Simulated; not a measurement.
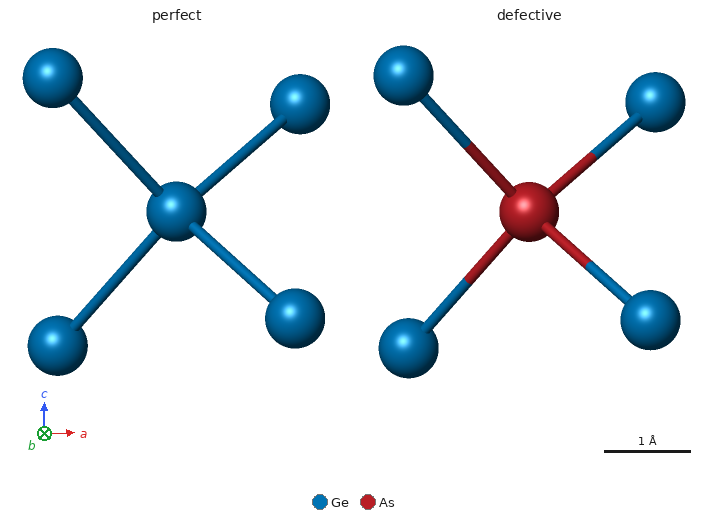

Left: perfect Ge. Right: the same region with one point defect, after relaxing the atoms in a supercell of 64 sites. A ball-and-stick model of the atoms within 3.8 Å of one point, seen from a free direction.

Theory: DFT, PBEsol, PAW, plane waves. (plane-wave cutoff 420 eV; k-point mesh 1 × 1 × 1; mesh shifted by (0.25, 0.25, 0.25); collinear spin) Fermi-Dirac smearing of 0.01 eV. The axes drawn are those of the host's conventional cell.

### What kind of defect was made?

A germanium atom is replaced by arsenic.

The charge state of the cell is 0.

### What does the relaxation do around it?

In the host the Ge atom has 4 Ge at 2.46 Å; the As atom ends with 4 Ge at 2.50 to 2.51 Å. Of the host's atoms, a germanium atom moves furthest from its site, by 0.05 Å. The cell's net moment is 0.80 μB.

The PBEsol relaxation behind this (64 atoms in its input) took 9 s of wall time on one NVIDIA GB300 GPU, with 8 threads of Arm Neoverse V2. The machine was shared, so the time is rough. The program was a development build.
